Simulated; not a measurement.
## GeSb2: a changed input and its effect

System: GeSb2, multiplicity 3.
Method of run A: UKS PBE-D4/def2-TZVP.

The geometry: PBE-D4/def2-TZVP start. Text and figures count atoms from 1; the logs count them from 0 in places.

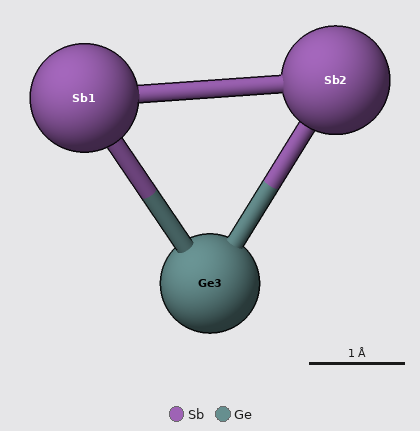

Fig. 1: The structure as given in the input (ball-and-stick view, seen at a tilt; atoms are numbered from 1 in the order of the input). Sticks mark near contacts. Bond lengths as drawn: Ge–Sb 2.64 Å and Sb–Sb 2.69 Å.

### Input file, run A
```yaml
crystal:
  periodic: [false, false, false]
  atoms:
    - {symbol: Sb, position_ang: [0.507215, -1.391986, 0.435915]}
    - {symbol: Sb, position_ang: [0.711887, 1.290981, 0.459887]}
    - {symbol: Ge, position_ang: [-1.219102, 0.101004, -0.895801]}
basis:
  gaussian: {orbitals: def2-TZVP}
magnetization: {spin_polarized: true, initial_magnetization: 2}
hamiltonian: {xc: pbe, dispersion: d4}
scf: {lower_state_search: "off"}
output: {orbitals: {seedname: orbitals}}
relax: {f_tol: 0.02, max_steps: 100}
```

Launched with:
```bash
dft run in.yaml --threads 2 --pin off --events-out ev --progress --plain --max-ram 4352MiB
```

Hardware: 2 threads of Arm Neoverse V2, 23 GiB of memory available, shared host.

### Output, shortened to warnings, some set-up lines, iterations and results (run A)
```
[...]
mean field evaluation 1: about -69584.1128 eV, gradient 1.8e1 eV
mean field evaluation 2: about -69570.4291 eV, gradient 4.6e1 eV
mean field evaluation 4: about -69585.2311 eV, gradient 3.1e0 eV
mean field evaluation 8: about -69585.2722 eV, gradient 3.1e-1 eV
mean field evaluation 16: about -69585.2555 eV, gradient 4.1e-4 eV
relax step   1: F+E_penalty+E_count = -69585.42008064 eV  Δ(F+E_penalty+E_count) = +0.000e0 eV  max|allowed force component| = 6.592e-1 eV/Å  Δτ_max = 0.0000 Å  (21 SCF …
mean field evaluation 32: about -69585.2444 eV, gradient 3.4e-5 eV
relax step   2: F+E_penalty+E_count = -69585.40810035 eV  Δ(F+E_penalty+E_count) = +1.198e-2 eV  max|allowed force component| = 7.838e-1 eV/Å  Δτ_max = 0.0741 Å  (26 SCF …
relax step   3: F+E_penalty+E_count = -69585.44659538 eV  Δ(F+E_penalty+E_count) = -2.651e-2 eV  max|allowed force component| = 6.740e-2 eV/Å  Δτ_max = 0.0328 Å  (25 SCF …
relax step   4: F+E_penalty+E_count = -69585.44689508 eV  Δ(F+E_penalty+E_count) = -2.997e-4 eV  max|allowed force component| = 7.326e-3 eV/Å  Δτ_max = 0.0037 Å  (26 SCF …
Total energy: -69585.44692630 eV, -2557.2180078316 hartree
Atom 0 at     0.516060    -1.418673     0.443630 Å, force     0.002304    -0.007326     0.002027 eV/Å
Atom 1 at     0.724667     1.315877     0.468063 Å, force     0.003386     0.006854     0.002154 eV/Å
Atom 2 at    -1.240727     0.102796    -0.911691 Å, force    -0.005691     0.000471    -0.004182 eV/Å
Dipole moment:    -0.073182     0.006063    -0.053774 e Å
Checks for a lower state left out: stability, starts, cluster_reference, orbital_swaps, neighbouring_geometries, increment
```

For run B the input was changed thus:
```diff
-magnetization: {spin_polarized: true, initial_magnetization: 2}
+total_charge: 1
+magnetization: {spin_polarized: true, initial_magnetization: 1}
```

Predict how the results change.

The total energies belong to different systems, so their difference says nothing on which is more stable or more accurate. The HOMO goes from −4.10 to −10.80 eV. The LUMO goes from −5.21 to −10.10 eV. Where the LUMO lies below the HOMO, the two belong to different spins, or the levels aren't filled from the bottom.

### Output, shortened to warnings, some set-up lines, iterations and results (run B)
```
[...]
mean field evaluation 1: about -69576.0809 eV, gradient 2.4e1 eV
mean field evaluation 2: about -69573.4607 eV, gradient 3.7e1 eV
mean field evaluation 4: about -69578.7322 eV, gradient 1.2e0 eV
mean field evaluation 8: about -69578.7357 eV, gradient 2.4e-2 eV
mean field evaluation 16: about -69578.7178 eV, gradient 9.9e-5 eV
relax step   1: F+E_penalty+E_count = -69578.87357289 eV  Δ(F+E_penalty+E_count) = +0.000e0 eV  max|allowed force component| = 1.150e0 eV/Å  Δτ_max = 0.0000 Å  (19 SCF iters, …
relax step   2: F+E_penalty+E_count = -69578.82651957 eV  Δ(F+E_penalty+E_count) = +4.705e-2 eV  max|allowed force component| = 2.069e0 eV/Å  Δτ_max = 0.1914 Å  (29 SCF …
mean field evaluation 32: about -69578.8091 eV, gradient 6.6e0 eV
relax step   3: F+E_penalty+E_count = -69578.99354339 eV  Δ(F+E_penalty+E_count) = -1.200e-1 eV  max|allowed force component| = 1.415e-1 eV/Å  Δτ_max = 0.0933 Å  (24 SCF …
relax step   4: F+E_penalty+E_count = -69578.99609397 eV  Δ(F+E_penalty+E_count) = -2.551e-3 eV  max|allowed force component| = 2.478e-2 eV/Å  Δτ_max = 0.0187 Å  (25 SCF …
relax step   5: F+E_penalty+E_count = -69578.99613155 eV  Δ(F+E_penalty+E_count) = -3.758e-5 eV  max|allowed force component| = 2.449e-2 eV/Å  Δτ_max = 0.0034 Å  (26 SCF …
relax step   6: F+E_penalty+E_count = -69578.99616314 eV  Δ(F+E_penalty+E_count) = -3.158e-5 eV  max|allowed force component| = 1.452e-4 eV/Å  Δτ_max = 0.0010 Å  (16 SCF …
Total energy: -69578.99619742 eV, -2556.9809479178 hartree
Atom 0 at     0.553699    -1.364377     0.468599 Å, force    -0.000078    -0.000066    -0.000054 eV/Å
Atom 1 at     0.753601     1.256064     0.492012 Å, force    -0.000067     0.000078    -0.000053 eV/Å
Atom 2 at    -1.307301     0.108311    -0.960610 Å, force     0.000145    -0.000012     0.000107 eV/Å
Dipole moment:    -0.140362     0.011629    -0.103139 e Å
Checks for a lower state left out: stability, starts, cluster_reference, orbital_swaps, neighbouring_geometries, increment
```

### The two runs side by side

| quantity | run A | run B |
| --- | --- | --- |
| outcome | converged | converged |
| total energy (hartree) | −2557.218008 | −2556.980948 |
| HOMO (eV) | −4.10 | −10.80 |
| LUMO (eV) | −5.21 | −10.10 |
| dipole moment (D) | 0.44 | – |
| ⟨S²⟩ | 2.019 | 0.753 |
| largest force (eV/Å) | 0.008 | 0.000 |
| basis functions | 148 | 148 |
| wall time (shared host) | 10 s | 14 s |
